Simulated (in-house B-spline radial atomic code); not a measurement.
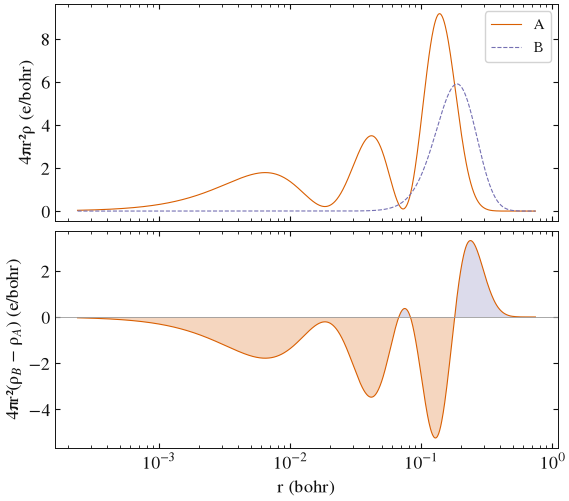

The polonium ion Po⁸³⁺ was computed in two configurations: 3s1; 4f1 (open shells shared over both j by 2j + 1). Computed with an in-house B-spline radial code: Dirac-Hartree-Fock, average of configuration, Fermi nucleus, basis-set limit.

The plot shows both radial densities and the radial density of run B less that of run A; on the logarithmic r axis, areas aren't charges.

Q: Assign A and B and describe the change of the density.

Answer: A is 3s1; B is 4f1 (open shells shared over both j by 2j + 1). B holds 0.42 electrons more than A where the difference is positive (most at r = 0.24 bohr) and 0.42 electrons fewer where it is negative (most at r = 0.13 bohr), with no net change. The energy of B less that of A is 5842 eV.

Of two timed runs behind this, the shorter needed 0.04 s of wall time and the longer 0.08 s, on one thread (processor not recorded).
